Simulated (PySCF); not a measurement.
# C2H6GeO: geometry relaxation

- system: C2H6GeO, SMILES C=[CH][GeH2][OH]
- method: PBE0-D3(BJ)/def2-SVPD geometry optimisation, gas phase (PySCF 2.14.0)

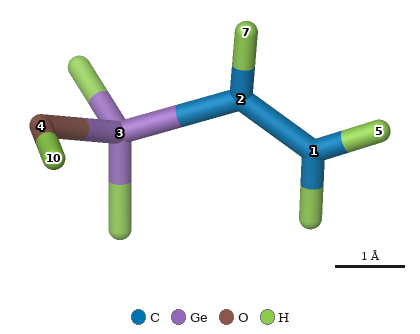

Figure 1. The starting structure (stick view, seen at a tilt; atoms are numbered from 1 in the order of the input). Sticks mark near contacts. Bond lengths as drawn: C–C 1.32 Å, C–Ge 1.96 Å, C–H 1.08 Å, Ge–H 1.50 to 1.51 Å, Ge–O 1.75 Å and H–O 0.95 Å.

Key numbers:

- outcome: converged
- total energy: −2231.236525 hartree
- dipole moment: 2.14 D
- point group: C1
- hardware: 1 CPU thread, shared host
- wall time: 45 s
- peak memory: 0.6 GiB

Input:
```
{"job": {"xc": "PBE0", "basis": "def2-SVPD", "d3": "d3bj", "grid": 2, "kind": "geom"}, "charge": 0, "multiplicity": 1}
C     -1.807294    -0.252107     0.090013
C     -0.641250     0.011434     0.654537
Ge     1.095147    -0.356182    -0.173740
O      2.023241     1.119977    -0.272342
H     -2.749645    -0.028033     0.567668
H     -1.867750    -0.717617    -0.881553
H     -0.617578     0.476988     1.633315
H      0.929009    -0.924851    -1.566783
H      2.019943    -1.200040     0.648191
H      1.616178     1.870430    -0.699307
```

The first line tells a small driver script what to run in PySCF; the rest is the geometry in Å.

Launch command:
```bash
OMP_NUM_THREADS=1 python <driver script> task.json out
```

The program's output:
```
step   0  E = -2231.23311447  max force = 0.021483
step   1  E = -2231.23591751  max force = 0.013020
step   2  E = -2231.23645053  max force = 0.003487
step   3  E = -2231.23649556  max force = 0.000893
step   4  E = -2231.23652066  max force = 0.000767
step   5  E = -2231.23652477  max force = 0.000163
optimisation converged
```

Trajectory as extended XYZ (Å, eV, eV/Å), 6 frames, from step=0 to step=5:
```
10
Properties=species:S:1:pos:R:3:forces:R:3 step=0 energy=-60714.94558
C    -1.8073   -0.2521    0.0900   -0.2448  -0.1315  -0.2200
C    -0.6412    0.0114    0.6545    1.1047  -0.0605  -0.0414
Ge    1.0952   -0.3562   -0.1737   -1.0866  -0.3831   0.1985
O     2.0232    1.1200   -0.2723    0.8393   1.0411   0.0789
H    -2.7496   -0.0280    0.5677   -0.4240   0.1299   0.2527
H    -1.8678   -0.7176   -0.8815   -0.0726  -0.2338  -0.5224
H    -0.6176    0.4770    1.6333   -0.0220   0.1820   0.3991
H     0.9290   -0.9248   -1.5668   -0.2236  -0.2400  -0.4647
H     2.0199   -1.2000    0.6482    0.2862  -0.4889   0.4602
H     1.6162    1.8704   -0.6993   -0.1566   0.1848  -0.1407
10
Properties=species:S:1:pos:R:3:forces:R:3 step=1 energy=-60715.02185
C    -1.7491   -0.2544    0.0860   -0.0130  -0.0098  -0.0390
C    -0.5800    0.0188    0.6740   -0.0677   0.0530   0.0650
Ge    1.1244   -0.3461   -0.1600    0.4414   0.3558  -0.0766
O     2.0939    1.2029   -0.2745   -0.3603  -0.6695   0.0509
H    -2.7066   -0.0392    0.5712    0.0268  -0.0156  -0.0066
H    -1.8042   -0.7087   -0.9091    0.0038   0.0184   0.0171
H    -0.5854    0.4741    1.6717    0.0142  -0.0151  -0.0265
H     0.8722   -0.9335   -1.5763    0.0471   0.0921   0.1706
H     2.0247   -1.2622    0.6996   -0.0820   0.1536  -0.1351
H     1.6126    1.8976   -0.7319   -0.0103   0.0371  -0.0197
10
Properties=species:S:1:pos:R:3:forces:R:3 step=2 energy=-60715.03636
C    -1.7421   -0.2505    0.0831   -0.0266   0.0148   0.0273
C    -0.5811    0.0255    0.6856    0.0045  -0.0197  -0.0445
Ge    1.1209   -0.3452   -0.1564    0.1513   0.1793   0.0405
O     2.0830    1.1790   -0.2784   -0.1463  -0.1582  -0.0207
H    -2.7051   -0.0474    0.5607   -0.0082   0.0062  -0.0060
H    -1.7836   -0.6962   -0.9157    0.0027  -0.0037   0.0050
H    -0.5886    0.4772    1.6841   -0.0113  -0.0197  -0.0049
H     0.8665   -0.9218   -1.5630   -0.0211  -0.0096  -0.0105
H     2.0294   -1.2482    0.6850    0.0106  -0.0131   0.0044
H     1.6033    1.8769   -0.7340    0.0445   0.0236   0.0094
10
Properties=species:S:1:pos:R:3:forces:R:3 step=3 energy=-60715.03758
C    -1.7513   -0.2497    0.0844    0.0387  -0.0132  -0.0459
C    -0.5828    0.0197    0.6757   -0.0233   0.0049   0.0409
Ge    1.1289   -0.3421   -0.1545   -0.0247   0.0078  -0.0062
O     2.0832    1.1759   -0.2770   -0.0367   0.0221  -0.0169
H    -2.7108   -0.0417    0.5672    0.0117   0.0060   0.0121
H    -1.8023   -0.6954   -0.9138   -0.0016  -0.0036  -0.0103
H    -0.5906    0.4669    1.6756    0.0067   0.0054   0.0231
H     0.8774   -0.9207   -1.5604   -0.0092  -0.0213  -0.0264
H     2.0376   -1.2424    0.6885    0.0038  -0.0143   0.0187
H     1.6133    1.8789   -0.7348    0.0345   0.0062   0.0110
10
Properties=species:S:1:pos:R:3:forces:R:3 step=4 energy=-60715.03827
C    -1.7450   -0.2503    0.0809   -0.0070   0.0147   0.0155
C    -0.5832    0.0215    0.6839    0.0153  -0.0131  -0.0101
Ge    1.1246   -0.3406   -0.1532   -0.0166  -0.0267   0.0025
O     2.0802    1.1743   -0.2807    0.0079   0.0394  -0.0096
H    -2.7066   -0.0436    0.5598   -0.0079  -0.0077  -0.0070
H    -1.7881   -0.6942   -0.9186    0.0022   0.0047   0.0008
H    -0.5941    0.4657    1.6855   -0.0079  -0.0020  -0.0011
H     0.8635   -0.9223   -1.5581   -0.0036  -0.0061   0.0013
H     2.0342   -1.2439    0.6879    0.0033  -0.0004   0.0023
H     1.6171    1.8826   -0.7366    0.0144  -0.0028   0.0053
10
Properties=species:S:1:pos:R:3:forces:R:3 step=5 energy=-60715.03838
C    -1.7448   -0.2492    0.0812   -0.0038   0.0015  -0.0084
C    -0.5835    0.0208    0.6859    0.0014   0.0009  -0.0004
Ge    1.1238   -0.3404   -0.1526   -0.0012  -0.0005   0.0006
O     2.0809    1.1751   -0.2821    0.0020   0.0009   0.0001
H    -2.7094   -0.0477    0.5565    0.0043   0.0035   0.0061
H    -1.7843   -0.6886   -0.9205   -0.0016  -0.0021  -0.0025
H    -0.5953    0.4630    1.6884   -0.0037  -0.0078   0.0007
H     0.8606   -0.9247   -1.5564   -0.0008   0.0002   0.0050
H     2.0340   -1.2434    0.6888    0.0015   0.0046  -0.0007
H     1.6205    1.8845   -0.7385    0.0020  -0.0012  -0.0005
```

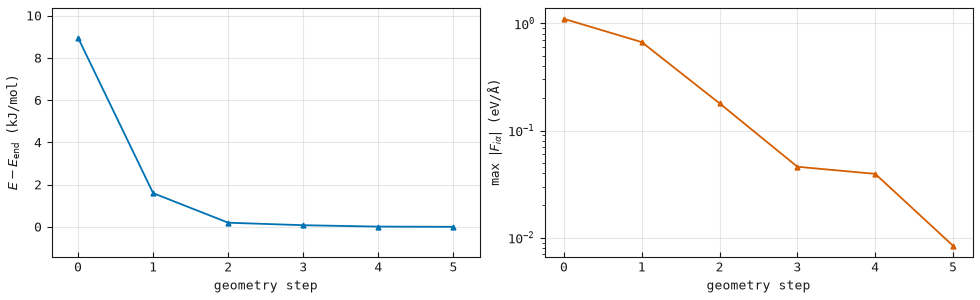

Figure 2. Progress of the relaxation, step by step (steps are counted from 0).

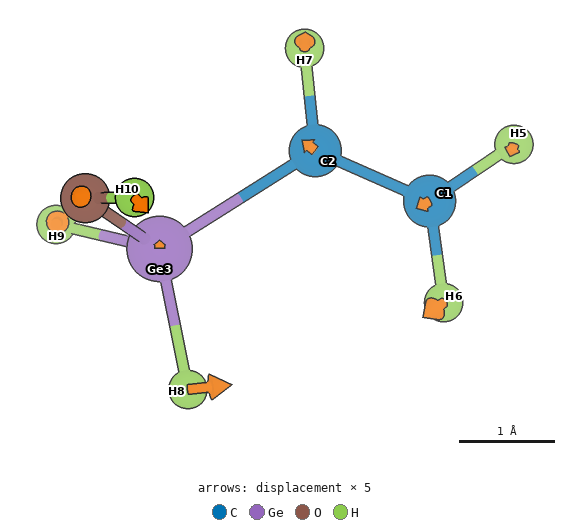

Figure 3. The starting structure with the displacements as orange arrows, magnified 5 times (ball-and-stick view, seen at a tilt). The two geometries are laid on each other by the best rigid fit. The energy falls by 8.95 kJ/mol in 5 geometry steps. The largest force component goes from 1.1 to 0.0084 eV/Å. The largest move after the best rigid fit is that of H8, 0.098 Å. Largest moves by element: H 0.098 Å, O 0.058 Å, C 0.038 Å, Ge 0.020 Å. Distances before and after: Ge3–O4 1.746 → 1.797 Å, Ge3–H9 1.498 → 1.534 Å, Ge3–H8 1.514 → 1.543 Å, C2–Ge3 1.959 → 1.936 Å. Among the angles that change: Ge3–O4–H10 117.6° → 113.7°, C2–Ge3–H8 111.2° → 108.3°, Ge3–C2–H7 116.3° → 118.8°. (Atoms are counted from 1 in the order of the input.)

Hardware used: one thread of Arm Neoverse V2. The machine was shared with other jobs.
